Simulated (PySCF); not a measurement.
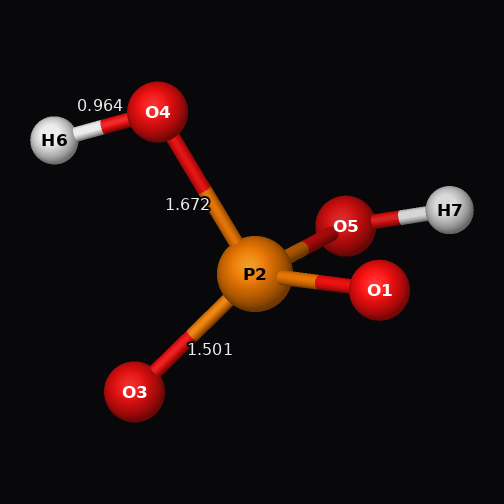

Bond lengths are marked in Å; every bond is drawn as one stick. State: charge −1, singlet. The computed structure is the end point of a PBE0-D3(BJ)/def2-SVP optimisation. No frequency run is at hand to confirm it as a minimum.

Which of the marked bonds are single, double, triple or aromatic?

P2–O3 delocalised (between two orders); P2–O4 single; O4–H6 single. This is one Lewis structure.

Give the structure as SMILES.

O=P([O-])(O)O

Time and hardware: the PBE0-D3(BJ)/def2-SVP geometry optimisation behind this (7 atoms in its input) took 69 s (wall time) on one thread of Intel Xeon at 2.5 GHz, with a peak memory of 0.37 GiB. The host was shared, so the time is rough.
